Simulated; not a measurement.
Run report: C$_{3}$H$_{7}$FOSSi, molecular dynamics (part 4 of 5)

C$_{3}$H$_{7}$FOSSi, SMILES FC([SiH3])C1OCS1; RKS PBE-D4/STO-3G. It belongs to a series of runs on one base structure; here: dynamics from the start.

Geometry of the input (Å):
```
F  -0.8179  -1.6164  1.4575
C  -0.0873  -0.9971  0.4100
Si 1.8157  -1.3129  0.5340
C  -0.4002  0.5691  0.4175
O  -1.8338  0.8668  0.0530
C  -1.4958  1.6557  -1.1792
S  0.3337  1.5469  -0.9766
H  -0.4481  -1.3926  -0.5822
H  2.3604  -0.6079  1.6840
H  2.4705  -0.8377  -0.6756
H  2.0615  -2.7389  0.6834
H  -0.1659  0.9685  1.4430
H  -1.9126  2.6962  -1.1285
H  -1.8929  1.1714  -2.1114
```

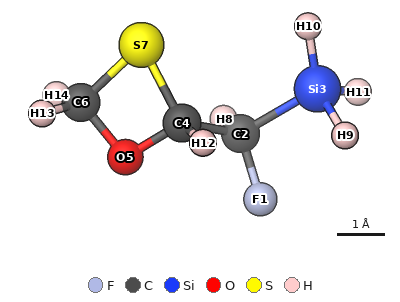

Fig. 1: The geometry at step 80 of the log (ball-and-stick view, seen at a tilt; atoms are numbered from 1 in the order of the input).

## Trajectory as extended XYZ, continued
```
14
Properties=species:S:1:pos:R:3:forces:R:3 step=63 time_fs=31.5 energy=-26365.16525 temperature=419.1
F    -0.7314   -1.6612    1.4629    0.1975   0.4205  -0.9957
C    -0.0159   -1.0394    0.3639   -0.5669   0.6816   0.7200
Si    1.8082   -1.4025    0.6622    1.1456  -0.5782   1.2283
C    -0.3484    0.5476    0.3545   -0.5963   0.6967  -1.4860
O    -1.8266    0.8619    0.0624    0.2080   0.2814  -0.8754
C    -1.5354    1.7963   -1.1076   -0.5884  -0.2247  -0.2313
S     0.2499    1.6268   -1.1091    1.4490  -1.3707   0.9503
H    -0.2704   -1.5163   -0.6221   -0.6299   0.3162   0.0450
H     1.9757   -1.2049    2.1177    0.1748   0.1056  -0.5788
H     2.8422   -0.6660   -0.0764   -0.3944  -0.0171   0.0187
H     1.9697   -2.8424    0.4480    0.0792   0.2627  -0.1556
H    -0.1277    1.0637    1.3235    0.4546  -0.5250   0.3351
H    -1.7839    2.8651   -0.9407   -0.7166   0.2397   0.4669
H    -2.0006    1.5190   -2.1011   -0.2162  -0.2889   0.5585
14
Properties=species:S:1:pos:R:3:forces:R:3 step=65 time_fs=32.5 energy=-26365.13252 temperature=399.8
F    -0.7324   -1.6616    1.4637    0.2625   0.5101  -1.1490
C    -0.0167   -1.0319    0.3621   -0.3984   0.5267   0.8551
Si    1.8126   -1.4059    0.6672    1.1824   0.3119   0.5695
C    -0.3533    0.5457    0.3487   -0.4271   0.3615  -1.9005
O    -1.8193    0.8616    0.0630   -0.1762   0.3206  -0.9361
C    -1.5366    1.8018   -1.1029   -0.6153  -0.9021  -0.6183
S     0.2472    1.6266   -1.1119    1.4622  -1.3060   0.9804
H    -0.2626   -1.4976   -0.6241   -0.7060   0.1324  -0.1020
H     1.9396   -1.2450    2.1168    0.3388   0.2432  -0.2556
H     2.8623   -0.6504   -0.0978   -0.8513  -0.3838   0.4920
H     1.9611   -2.8214    0.4477    0.1601  -0.3358  -0.2927
H    -0.1358    1.0295    1.3119    0.6226  -0.0537   0.9419
H    -1.8009    2.8484   -0.9398   -0.7626   0.9403   0.6764
H    -2.0094    1.5372   -2.1042   -0.0916  -0.3651   0.7390
14
Properties=species:S:1:pos:R:3:forces:R:3 step=67 time_fs=33.5 energy=-26365.07924 temperature=367.3
F    -0.7332   -1.6619    1.4640    0.3119   0.5983  -1.2668
C    -0.0179   -1.0240    0.3611   -0.2577   0.3068   0.8610
Si    1.8173   -1.4093    0.6724    1.0449   1.0407  -0.0181
C    -0.3586    0.5441    0.3413   -0.1686   0.1899  -1.9415
O    -1.8121    0.8615    0.0630   -0.5440   0.3436  -0.9669
C    -1.5383    1.8066   -1.0988   -0.6679  -1.1249  -0.7431
S     0.2450    1.6260   -1.1145    1.4414  -1.2124   0.9859
H    -0.2614   -1.4775   -0.6270   -0.7246  -0.0336  -0.1791
H     1.9068   -1.2829    2.1134    0.4788   0.3595   0.1105
H     2.8744   -0.6384   -0.1146   -1.1134  -0.6161   0.8226
H     1.9540   -2.8036    0.4447    0.2282  -0.8851  -0.4239
H    -0.1380    0.9946    1.3091    0.6912   0.2779   1.2330
H    -1.8252    2.8405   -0.9325   -0.6924   1.2067   0.7784
H    -2.0190    1.5520   -2.1003   -0.0279  -0.4514   0.7479
14
Properties=species:S:1:pos:R:3:forces:R:3 step=69 time_fs=34.5 energy=-26365.07027 temperature=362.6
F    -0.7339   -1.6618    1.4636    0.3455   0.6845  -1.3477
C    -0.0193   -1.0159    0.3607   -0.1600   0.0036   0.7039
Si    1.8225   -1.4122    0.6776    0.7602   1.4181  -0.4625
C    -0.3640    0.5427    0.3324    0.2130   0.2621  -1.4018
O    -1.8052    0.8616    0.0624   -0.8803   0.3451  -0.9656
C    -1.5405    1.8105   -1.0952   -0.8003  -0.7536  -0.5666
S     0.2432    1.6251   -1.1168    1.3949  -1.0956   0.9604
H    -0.2672   -1.4577   -0.6316   -0.6764  -0.1574  -0.1431
H     1.8784   -1.3174    2.1111    0.5856   0.4429   0.4256
H     2.8759   -0.6321   -0.1236   -1.1728  -0.7021   0.9959
H     1.9491   -2.7941    0.4376    0.2664  -1.1971  -0.5126
H    -0.1336    0.9623    1.3178    0.6096   0.3900   0.9952
H    -1.8560    2.8437   -0.9179   -0.4503   0.8930   0.7329
H    -2.0290    1.5624   -2.0894   -0.0352  -0.5335   0.5860
14
Properties=species:S:1:pos:R:3:forces:R:3 step=70 time_fs=35.0 energy=-26365.08411 temperature=371.8
F    -0.7342   -1.6616    1.4632    0.3562   0.7262  -1.3739
C    -0.0200   -1.0118    0.3607   -0.1290  -0.1756   0.5686
Si    1.8251   -1.4135    0.6801    0.5707   1.4300  -0.6111
C    -0.3667    0.5420    0.3275    0.4433   0.3668  -0.9399
O    -1.8019    0.8618    0.0619   -1.0332   0.3373  -0.9523
C    -1.5419    1.8122   -1.0936   -0.8906  -0.4053  -0.3803
S     0.2424    1.6245   -1.1178    1.3630  -1.0305   0.9356
H    -0.2726   -1.4483   -0.6344   -0.6278  -0.2013  -0.0822
H     1.8663   -1.3331    2.1112    0.6260   0.4707   0.5343
H     2.8725   -0.6315   -0.1247   -1.1286  -0.6896   1.0223
H     1.9476   -2.7935    0.4323    0.2713  -1.2188  -0.5297
H    -0.1292    0.9474    1.3259    0.5158   0.3833   0.6981
H    -1.8732    2.8488   -0.9079   -0.2737   0.5740   0.6576
H    -2.0342    1.5658   -2.0817   -0.0636  -0.5673   0.4528
14
Properties=species:S:1:pos:R:3:forces:R:3 step=72 time_fs=36.0 energy=-26365.11806 temperature=394.4
F    -0.7346   -1.6610    1.4618    0.3657   0.8045  -1.3971
C    -0.0216   -1.0037    0.3611   -0.0991  -0.5654   0.2231
Si    1.8306   -1.4158    0.6851    0.0997   1.0828  -0.7277
C    -0.3717    0.5410    0.3172    0.9341   0.6137   0.1594
O    -1.7959    0.8622    0.0605   -1.3042   0.3051  -0.8979
C    -1.5451    1.8155   -1.0906   -1.0690   0.3782   0.1086
S     0.2412    1.6231   -1.1196    1.2808  -0.8904   0.8643
H    -0.2877   -1.4310   -0.6405   -0.4901  -0.2593   0.0985
H     1.8465   -1.3612    2.1156    0.6838   0.5008   0.6129
H     2.8577   -0.6350   -0.1194   -0.8951  -0.5518   0.9516
H     1.9465   -2.8009    0.4178    0.2550  -0.9802  -0.4973
H    -0.1169    0.9204    1.3464    0.2662   0.3329  -0.0610
H    -1.9092    2.8622   -0.8833    0.1253  -0.1622   0.4343
H    -2.0450    1.5684   -2.0634   -0.1531  -0.6087   0.1282
14
Properties=species:S:1:pos:R:3:forces:R:3 step=74 time_fs=37.0 energy=-26365.12176 temperature=398.0
F    -0.7348   -1.6600    1.4597    0.3587   0.8717  -1.3801
C    -0.0232   -0.9961    0.3617   -0.0987  -0.9565  -0.1511
Si    1.8361   -1.4177    0.6898   -0.5015   0.3282  -0.5837
C    -0.3760    0.5404    0.3070    1.3892   0.8069   1.1975
O    -1.7906    0.8628    0.0585   -1.5250   0.2506  -0.8031
C    -1.5493    1.8191   -1.0875   -1.1880   1.0043   0.6059
S     0.2404    1.6214   -1.1212    1.1723  -0.7417   0.7709
H    -0.3075   -1.4161   -0.6456   -0.3167  -0.2933   0.3000
H     1.8333   -1.3845    2.1257    0.7166   0.5043   0.4985
H     2.8345   -0.6438   -0.1051   -0.4738  -0.2617   0.7139
H     1.9478   -2.8175    0.3985    0.2158  -0.4630  -0.3833
H    -0.1021    0.8966    1.3663    0.0059   0.3232  -0.7691
H    -1.9440    2.8742   -0.8546    0.4907  -0.7740   0.1692
H    -2.0572    1.5651   -2.0438   -0.2455  -0.5990  -0.1857
14
Properties=species:S:1:pos:R:3:forces:R:3 step=76 time_fs=38.0 energy=-26365.08251 temperature=374.2
F    -0.7348   -1.6585    1.4569    0.3349   0.9227  -1.3216
C    -0.0250   -0.9893    0.3621   -0.1067  -1.3051  -0.4731
Si    1.8414   -1.4195    0.6943   -1.2193  -0.6434  -0.2090
C    -0.3792    0.5405    0.2978    1.7393   0.8961   1.9512
O    -1.7862    0.8635    0.0561   -1.6915   0.1724  -0.6641
C    -1.5544    1.8235   -1.0839   -1.2297   1.2896   0.9364
S     0.2400    1.6195   -1.1226    1.0378  -0.5885   0.6637
H    -0.3303   -1.4041   -0.6479   -0.1329  -0.3213   0.4531
H     1.8269   -1.4030    2.1405    0.7285   0.4907   0.2388
H     2.8068   -0.6550   -0.0840    0.1053   0.1652   0.3268
H     1.9511   -2.8385    0.3756    0.1704   0.1480  -0.2184
H    -0.0871    0.8758    1.3790   -0.2015   0.3923  -1.2278
H    -1.9743    2.8789   -0.8242    0.7453  -1.0993  -0.0800
H    -2.0719    1.5562   -2.0259   -0.2799  -0.5195  -0.3759
14
Properties=species:S:1:pos:R:3:forces:R:3 step=78 time_fs=39.0 energy=-26365.02195 temperature=336.8
F    -0.7347   -1.6565    1.4534    0.2942   0.9524  -1.2206
C    -0.0268   -0.9834    0.3622   -0.1020  -1.5802  -0.6872
Si    1.8464   -1.4215    0.6987   -1.9669  -1.6023   0.2794
C    -0.3810    0.5413    0.2901    1.9452   0.8864   2.3398
O    -1.7829    0.8644    0.0532   -1.7995   0.0678  -0.4801
C    -1.5604    1.8289   -1.0795   -1.2015   1.1751   0.9880
S     0.2398    1.6174   -1.1237    0.8797  -0.4340   0.5498
H    -0.3545   -1.3950   -0.6460    0.0377  -0.3537   0.5088
H     1.8274   -1.4169    2.1576    0.7192   0.4658  -0.0800
H     2.7800   -0.6646   -0.0598    0.7466   0.6607  -0.1360
H     1.9562   -2.8582    0.3506    0.1313   0.6844  -0.0418
H    -0.0740    0.8588    1.3802   -0.3235   0.5283  -1.3736
H    -1.9976    2.8734   -0.7945    0.8527  -1.0927  -0.2713
H    -2.0891    1.5424   -2.0115   -0.2134  -0.3581  -0.3753
14
Properties=species:S:1:pos:R:3:forces:R:3 step=80 time_fs=40.0 energy=-26364.97756 temperature=309.6
F    -0.7344   -1.6541    1.4493    0.2364   0.9567  -1.0773
C    -0.0287   -0.9789    0.3617   -0.0672  -1.7632  -0.7673
Si    1.8506   -1.4240    0.7033   -2.5611  -2.3032   0.6803
C    -0.3812    0.5428    0.2842    1.9849   0.7955   2.3481
O    -1.7806    0.8653    0.0500   -1.8453  -0.0650  -0.2555
C    -1.5675    1.8352   -1.0744   -1.0814   0.6674   0.7537
S     0.2399    1.6151   -1.1247    0.7005  -0.2807   0.4332
H    -0.3784   -1.3894   -0.6392    0.1776  -0.3920   0.4471
H     1.8349   -1.4263    2.1740    0.6864   0.4308  -0.3702
H     2.7603   -0.6679   -0.0369    1.2653   1.0782  -0.5230
H     1.9625   -2.8715    0.3251    0.1049   1.0453   0.1141
H    -0.0639    0.8469    1.3684   -0.3453   0.7071  -1.2032
H    -2.0129    2.8575   -0.7673    0.7973  -0.7543  -0.3724
H    -2.1084    1.5251   -2.0005   -0.0529  -0.1227  -0.2076
14
Properties=species:S:1:pos:R:3:forces:R:3 step=81 time_fs=40.5 energy=-26364.97147 temperature=306.3
F    -0.7343   -1.6527    1.4470    0.2011   0.9486  -0.9903
C    -0.0297   -0.9771    0.3612   -0.0350  -1.8165  -0.7559
Si    1.8524   -1.4256    0.7057   -2.7317  -2.4833   0.7787
C    -0.3808    0.5438    0.2820    1.9382   0.7237   2.2108
O    -1.7799    0.8657    0.0484   -1.8441  -0.1419  -0.1309
C    -1.5714    1.8386   -1.0716   -0.9706   0.2832   0.5530
S     0.2401    1.6140   -1.1252    0.6038  -0.2055   0.3743
H    -0.3898   -1.3879   -0.6341    0.2326  -0.4115   0.3737
H     1.8411   -1.4295    2.1811    0.6608   0.4091  -0.4837
H     2.7547   -0.6659   -0.0270    1.4098   1.1987  -0.6314
H     1.9660   -2.8746    0.3127    0.0971   1.1453   0.1770
H    -0.0601    0.8434    1.3580   -0.3161   0.8055  -1.0033
H    -2.0176    2.8466   -0.7550    0.7079  -0.4686  -0.3816
H    -2.1184    1.5159   -1.9958    0.0462   0.0129  -0.0905
14
Properties=species:S:1:pos:R:3:forces:R:3 step=83 time_fs=41.5 energy=-26364.99307 temperature=321.0
F    -0.7338   -1.6495    1.4421    0.1183   0.9114  -0.7885
C    -0.0316   -0.9747    0.3599    0.0611  -1.8443  -0.6406
Si    1.8554   -1.4294    0.7106   -2.7348  -2.4093   0.6898
C    -0.3787    0.5462    0.2788    1.7115   0.5342   1.6764
O    -1.7792    0.8665    0.0451   -1.7938  -0.3140   0.1344
C    -1.5797    1.8455   -1.0656   -0.6251  -0.6612   0.0623
S     0.2405    1.6116   -1.1260    0.3993  -0.0602   0.2539
H    -0.4108   -1.3880   -0.6215    0.3114  -0.4440   0.1591
H     1.8582   -1.4329    2.1915    0.5921   0.3569  -0.6217
H     2.7538   -0.6533   -0.0120    1.3832   1.1790  -0.6091
H     1.9738   -2.8724    0.2892    0.0932   1.1757   0.2623
H    -0.0546    0.8423    1.3307   -0.1791   1.0059  -0.3997
H    -2.0222    2.8223   -0.7329    0.4253   0.2803  -0.3158
H    -2.1377    1.4978   -1.9869    0.2373   0.2898   0.1371
14
Properties=species:S:1:pos:R:3:forces:R:3 step=85 time_fs=42.5 energy=-26365.03461 temperature=348.8
F    -0.7333   -1.6459    1.4368    0.0203   0.8471  -0.5560
C    -0.0335   -0.9737    0.3580    0.1936  -1.7714  -0.4342
Si    1.8574   -1.4340    0.7158   -2.3273  -1.7701   0.2562
C    -0.3752    0.5490    0.2769    1.3358   0.3034   0.9044
O    -1.7797    0.8671    0.0418   -1.6819  -0.5039   0.4064
C    -1.5885    1.8519   -1.0597   -0.1510  -1.6214  -0.4162
S     0.2410    1.6093   -1.1268    0.1883   0.0747   0.1254
H    -0.4289   -1.3924   -0.6074    0.3558  -0.4545  -0.1041
H     1.8809   -1.4330    2.1961    0.5043   0.2927  -0.6278
H     2.7658   -0.6295   -0.0025    0.9711   0.8226  -0.3052
H     1.9825   -2.8591    0.2681    0.1055   0.9830   0.2838
H    -0.0508    0.8508    1.2996    0.0344   1.1791   0.3696
H    -2.0229    2.8006   -0.7139    0.0842   1.0883  -0.1786
H    -2.1549    1.4824   -1.9768    0.3670   0.5304   0.2762
14
Properties=species:S:1:pos:R:3:forces:R:3 step=87 time_fs=43.5 energy=-26365.07032 temperature=373.4
F    -0.7328   -1.6418    1.4311   -0.0913   0.7590  -0.3038
C    -0.0353   -0.9742    0.3557    0.3449  -1.6174  -0.1957
Si    1.8586   -1.4392    0.7210   -1.7032  -0.7331  -0.3477
C    -0.3707    0.5521    0.2758    0.9003   0.0939   0.1725
O    -1.7812    0.8675    0.0388   -1.5150  -0.6988   0.6651
C    -1.5974    1.8570   -1.0540    0.3182  -2.2223  -0.6962
S     0.2416    1.6069   -1.1275   -0.0159   0.1960  -0.0187
H    -0.4437   -1.4011   -0.5943    0.3840  -0.4242  -0.3509
H     1.9086   -1.4302    2.1947    0.4046   0.2181  -0.5068
H     2.7871   -0.5979    0.0041    0.3584   0.2757   0.1205
H     1.9922   -2.8365    0.2496    0.1351   0.5877   0.2338
H    -0.0466    0.8707    1.2719    0.2400   1.2546   1.0416
H    -2.0226    2.7892   -0.6965   -0.1558   1.6204  -0.0828
H    -2.1686    1.4721   -1.9640    0.3957   0.6903   0.2692
14
Properties=species:S:1:pos:R:3:forces:R:3 step=89 time_fs=44.5 energy=-26365.10429 temperature=396.9
F    -0.7324   -1.6374    1.4254   -0.2147   0.6524  -0.0455
C    -0.0368   -0.9759    0.3533    0.4913  -1.4179   0.0066
Si    1.8592   -1.4447    0.7262   -1.0782   0.4614  -0.9296
C    -0.3654    0.5553    0.2749    0.5346   0.0149  -0.1608
O    -1.7836    0.8674    0.0361   -1.3043  -0.8812   0.8901
C    -1.6061    1.8604   -1.0488    0.6472  -2.1583  -0.6280
S     0.2422    1.6046   -1.1282   -0.2017   0.3017  -0.1840
H    -0.4548   -1.4138   -0.5845    0.4190  -0.3373  -0.5162
H     1.9402   -1.4254    2.1885    0.3017   0.1367  -0.2862
H     2.8118   -0.5636    0.0118   -0.2473  -0.2781   0.5008
H     2.0033   -2.8083    0.2333    0.1813   0.0443   0.1168
H    -0.0402    0.9024    1.2539    0.3188   1.1298   1.2825
H    -2.0237    2.7929   -0.6800   -0.1593   1.5883  -0.1478
H    -2.1787    1.4683   -1.9487    0.3117   0.7434   0.1013
14
Properties=species:S:1:pos:R:3:forces:R:3 step=91 time_fs=45.5 energy=-26365.13230 temperature=416.3
F    -0.7320   -1.6326    1.4195   -0.3483   0.5334   0.2039
C    -0.0379   -0.9788    0.3509    0.6147  -1.2108   0.1237
Si    1.8595   -1.4500    0.7310   -0.5785   1.5791  -1.3757
C    -0.3596    0.5586    0.2738    0.3134   0.1482   0.0573
O    -1.7867    0.8667    0.0340   -1.0646  -1.0331   1.0655
C    -1.6143    1.8620   -1.0442    0.8337  -1.4664  -0.2285
S     0.2427    1.6024   -1.1290   -0.3658   0.3916  -0.3671
H    -0.4619   -1.4298   -0.5795    0.4749  -0.1899  -0.5615
H     1.9747   -1.4192    2.1796    0.2020   0.0529  -0.0159
H     2.8343   -0.5318    0.0243   -0.7198  -0.7166   0.7452
H     2.0161   -2.7796    0.2181    0.2376  -0.5381  -0.0394
H    -0.0308    0.9449    1.2478    0.2130   0.7434   0.9632
H    -2.0262    2.8115   -0.6650    0.0548   1.0156  -0.3747
H    -2.1858    1.4715   -1.9325    0.1330   0.6907  -0.1960
14
Properties=species:S:1:pos:R:3:forces:R:3 step=93 time_fs=46.5 energy=-26365.12791 temperature=415.3
F    -0.7318   -1.6275    1.4138   -0.4895   0.4080   0.4296
C    -0.0385   -0.9827    0.3486    0.7134  -1.0162   0.1482
Si    1.8595   -1.4548    0.7354   -0.2336   2.4051  -1.6546
C    -0.3536    0.5619    0.2728    0.1954   0.4523   0.6196
O    -1.7906    0.8654    0.0326   -0.8119  -1.1395   1.1833
C    -1.6219    1.8626   -1.0397    0.9726  -0.5011   0.2985
S     0.2432    1.6003   -1.1298   -0.5115   0.4656  -0.5548
H    -0.4644   -1.4476   -0.5798    0.5467   0.0030  -0.4917
H     2.0113   -1.4125    2.1706    0.1062  -0.0305   0.2372
H     2.8501   -0.5067    0.0438   -1.0134  -0.9881   0.8322
H     2.0312   -2.7560    0.2024    0.2871  -0.9985  -0.1761
H    -0.0195    0.9945    1.2507   -0.0142   0.1617   0.3039
H    -2.0282    2.8397   -0.6535    0.3392   0.2115  -0.6390
H    -2.1917    1.4813   -1.9182   -0.0863   0.5667  -0.5365
14
Properties=species:S:1:pos:R:3:forces:R:3 step=94 time_fs=47.0 energy=-26365.11264 temperature=406.6
F    -0.7318   -1.6249    1.4110   -0.5621   0.3445   0.5296
C    -0.0386   -0.9850    0.3474    0.7575  -0.9222   0.1350
Si    1.8595   -1.4569    0.7374   -0.1126   2.6517  -1.7344
C    -0.3506    0.5637    0.2725    0.1456   0.6246   0.9188
O    -1.7927    0.8646    0.0321   -0.6857  -1.1726   1.2205
C    -1.6254    1.8626   -1.0374    1.0426  -0.0413   0.5254
S     0.2433    1.5993   -1.1303   -0.5788   0.4968  -0.6448
H    -0.4638   -1.4566   -0.5817    0.5818   0.1070  -0.4258
H     2.0301   -1.4092    2.1667    0.0579  -0.0718   0.3354
H     2.8545   -0.4976    0.0566   -1.0904  -1.0560   0.8192
H     2.0398   -2.7475    0.1940    0.3015  -1.1314  -0.2143
H    -0.0137    1.0202    1.2536   -0.1362  -0.1532  -0.0410
H    -2.0281    2.8551   -0.6499    0.4628  -0.1724  -0.7420
H    -2.1949    1.4883   -1.9128   -0.1839   0.4963  -0.6814
14
Properties=species:S:1:pos:R:3:forces:R:3 step=96 time_fs=48.0 energy=-26365.08027 temperature=387.9
F    -0.7320   -1.6195    1.4056   -0.7085   0.2178   0.6979
C    -0.0383   -0.9901    0.3453    0.8469  -0.7267   0.0875
Si    1.8595   -1.4605    0.7409    0.0468   2.7486  -1.7842
C    -0.3443    0.5677    0.2724    0.0210   0.9152   1.3856
O    -1.7972    0.8622    0.0317   -0.4423  -1.1959   1.2551
C    -1.6318    1.8628   -1.0324    1.1679   0.6636   0.7639
S     0.2435    1.5974   -1.1315   -0.7030   0.5480  -0.8074
H    -0.4582   -1.4736   -0.5886    0.6332   0.3058  -0.2666
H     2.0679   -1.4032    2.1616   -0.0458  -0.1541   0.4415
H     2.8554   -0.4869    0.0879   -1.1041  -1.0517   0.6889
H     2.0592   -2.7387    0.1757    0.2947  -1.1427  -0.1958
H    -0.0034    1.0701    1.2585   -0.3387  -0.7317  -0.5946
H    -2.0244    2.8839   -0.6482    0.6271  -0.7731  -0.8404
H    -2.2026    1.5058   -1.9070   -0.2952   0.3769  -0.8313
```

Timing: the PBE-D4/STO-3G dynamics run behind this (14 atoms in its input) took 5 min of wall time on one thread of Arm Neoverse V1, with a peak memory of 0.078 GiB. Command: `dft run input.yaml --threads 1 --pin off --max-ram 2048MiB --backend cpu --events-out ev --progress --plain --runs-dir out`. The host was shared, and the program was a development build.
